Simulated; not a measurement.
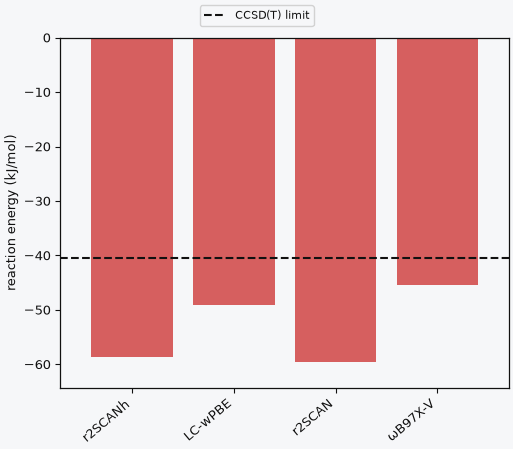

Electronic reaction energy of C₃H₈Cl₃NTi (CC(C)[NH][Ti]([Cl])([Cl])[Cl]) + HCl (Cl) → TiCl₄ ([Cl][Ti]([Cl])([Cl])[Cl]) + C₃H₉N (CC(C)N) (SMILES in brackets) at several levels (functionals in def2-TZVPP unless a basis is named), isolated molecules at PBE0-D4 triple-zeta geometries, minima by their frequencies, no zero-point or thermal terms. The line is frozen-core CCSD(T) at the basis limit (MP2 extrapolated from triple and quadruple zeta, plus CCSD(T) less MP2 in a smaller set). No dispersion term is added to r2SCANh, LC-wPBE and r2SCAN.

### What range do the values span, the line included?

From −59.5 kJ/mol (r2SCAN) to −40.6 kJ/mol (CCSD(T) limit).

### Give the values.

| level | kJ/mol | less CCSD(T) limit |
| --- | --- | --- |
| r2SCANh | −58.7 | −18.2 |
| LC-wPBE | −49.0 | −8.5 |
| r2SCAN | −59.5 | −19.0 |
| ωB97X-V | −45.4 | −4.9 |
| CCSD(T) limit | −40.6 | 0.0 |

Known limits of this run: no scalar relativity up to krypton; outer-core shells are correlated without core-valence functions, which makes the correlated values less sure; one conformer of each flexible molecule.
